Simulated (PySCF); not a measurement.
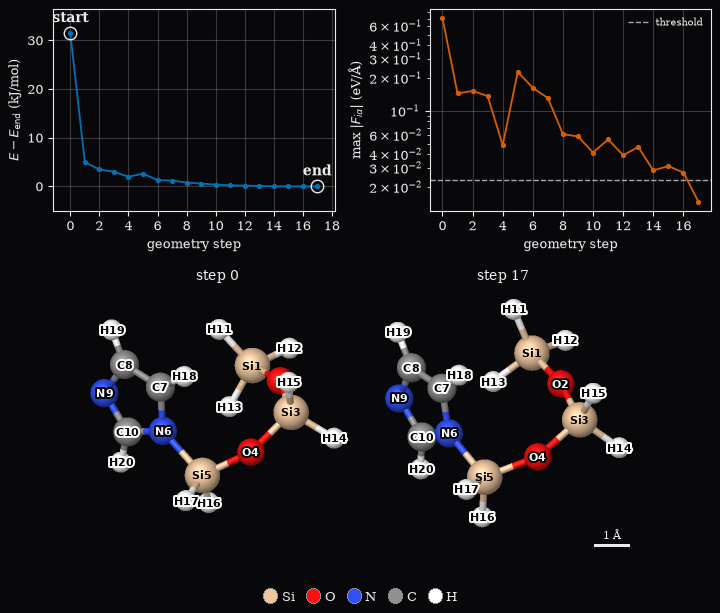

First and last geometry of a relaxation of C3H10N2O2Si3, with the history of the run. The picture is a ball-and-stick view, seen at a tilt.

The start comes from GFN2-xTB.

Method: PBE0-D3(BJ)/def2-SVP geometry optimisation, gas phase (PySCF). 

**Read the history and describe the run.**

It converged. Over 17 geometry steps the energy falls by 31.5 kJ/mol. Largest force component: 0.71 eV/Å at the start, 0.015 eV/Å at the end. H13 moves most after the best rigid fit: 0.96 Å. By element the largest moves are H 0.96 Å, N 0.51 Å, Si 0.43 Å, C 0.35 Å, O 0.16 Å. Some distances before and after: Si3–H14 1.453 → 1.486 Å, O4–Si5 1.607 → 1.639 Å, Si1–H11 1.459 → 1.490 Å, Si1–O2 1.628 → 1.659 Å. Bond angles that change, for instance: Si1–O2–Si3 155.8° → 168.8°, H14–Si3–H15 118.5° → 111.8°, O2–Si1–H12 103.4° → 107.9°. Among other motions, torsion angles change about Si5–N6 by about 25°.

Run time: the PBE0-D3(BJ)/def2-SVP geometry optimisation behind this (20 atoms in its input) took 8.2 min on one thread (processor not recorded).
